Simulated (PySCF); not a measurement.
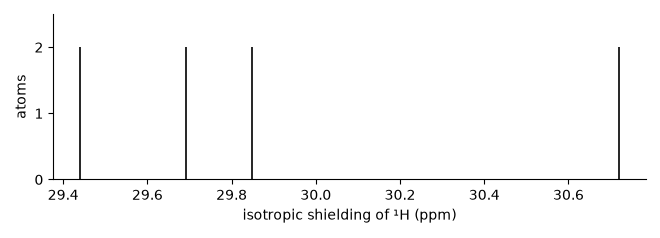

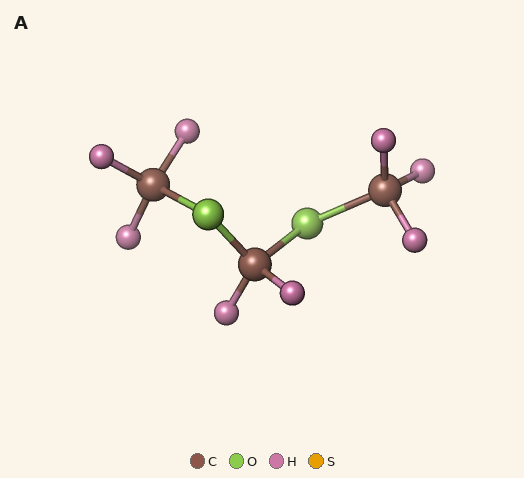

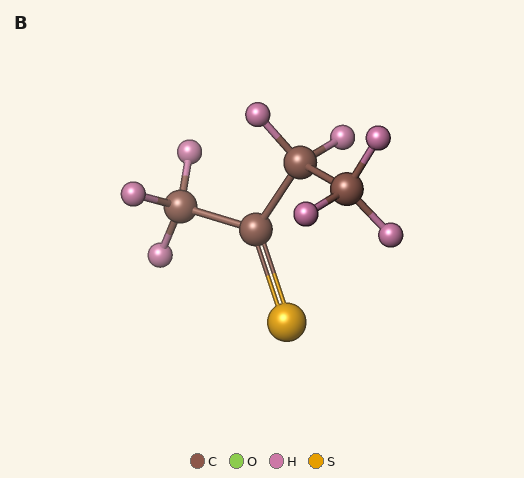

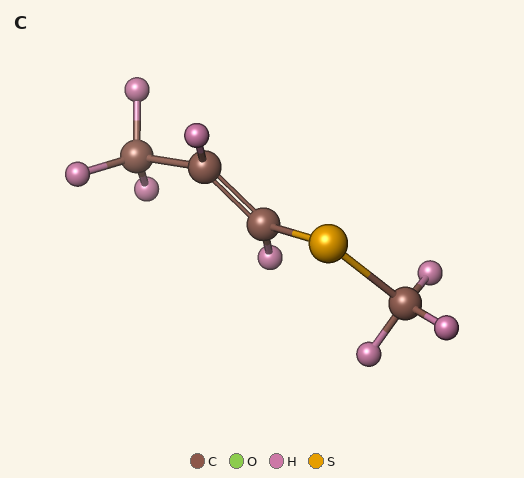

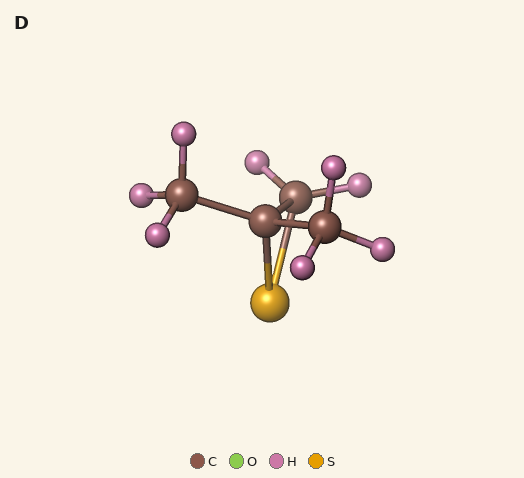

The sticks are computed shieldings of one of the molecules, for one fixed geometry (GFN2-xTB) with near-equal lines merged to their mean. Low shielding means a high chemical shift. Method: GIAO PBE0/pcSseg-1 NMR shielding, non-relativistic, gas phase (PySCF 2.14.0).

Which molecule gives this pattern?

D, `CC1(C)CS1`. Its 8 H atoms give lines at 29.44 (2 atoms), 29.69 (2 atoms), 29.85 (2 atoms), 30.72 (2 atoms) ppm.

Time and hardware: 4 timed runs behind this (PBE0/pcSseg-1 NMR shielding; inputs of 13 atoms) took 9.2 to 11 s of wall time each, on one thread (processor not recorded).
